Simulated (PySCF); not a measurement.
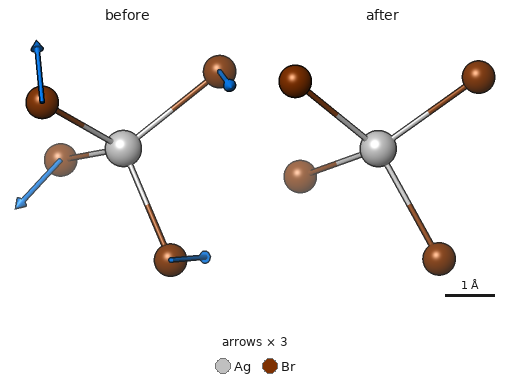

The structure of AgBr$_{4}$ (charge −2, multiplicity 2) before (left) and after (right) a relaxation, at one scale. The blue arrows give the displacements, magnified 3 times.

Style: ball-and-stick. Shown at a tilt.

The start comes from GFN2-xTB.

All numbers below come from PBE0-D3(BJ)/def2-SVP geometry optimisation, gas phase (PySCF 2.14.0, density-fitted response routines). 

Describe what moved and what it gained.

Answer. The relaxation stopped without meeting its thresholds, so the last structure isn't shown to be converged. Over 40 geometry steps the energy falls by 0.299 eV. The largest force component goes from 0.68 to 0.026 eV/Å. The forces were under the threshold at step 17, but the run went on from there. The largest moves after the best rigid fit, 0.52 Å, are those of Br atoms. Largest moves by element: Br 0.52 Å, Ag 0.01 Å. Some distances before and after: Ag–Br 2.561 → 2.622 Å. Bond angles that change, for instance: Br–Ag–Br 118.5° → 141.2°, Br–Ag–Br 105.2° → 96.3°.

Limits of the set-up: the basis has no diffuse functions, which an anion needs.

Cost: the PBE0-D3(BJ)/def2-SVP geometry optimisation behind this (5 atoms in its input) lasted 29 min of wall time on one thread (processor not recorded).
